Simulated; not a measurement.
# 2H-VSe₂ monolayer: how its atoms lie

2H-VSe₂ monolayer; a = 3.294 Å in the plane. Cell and atoms were relaxed with PBE with D3(BJ) dispersion.

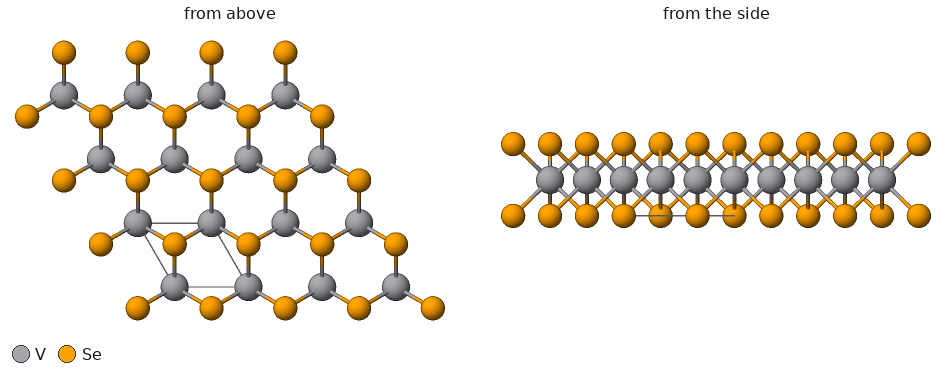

From bottom to top the planes hold Se, V, Se, and the layer measures 3.20 Å from the lowest to the highest nuclei. Around each V lie six Se, at the corners of a trigonal prism, 2.49 Å away. Seen from above, the lower neighbours of V hide right under the upper ones, as in any trigonal prism that stands upright.

Measured cost: 2.1 min on 2 threads of Arm Neoverse V1, shared host (cell relaxation, PBE-D3(BJ), spin-polarised, VSe2, 3 atoms, k-mesh 12×12×1, cutoff 420 eV).
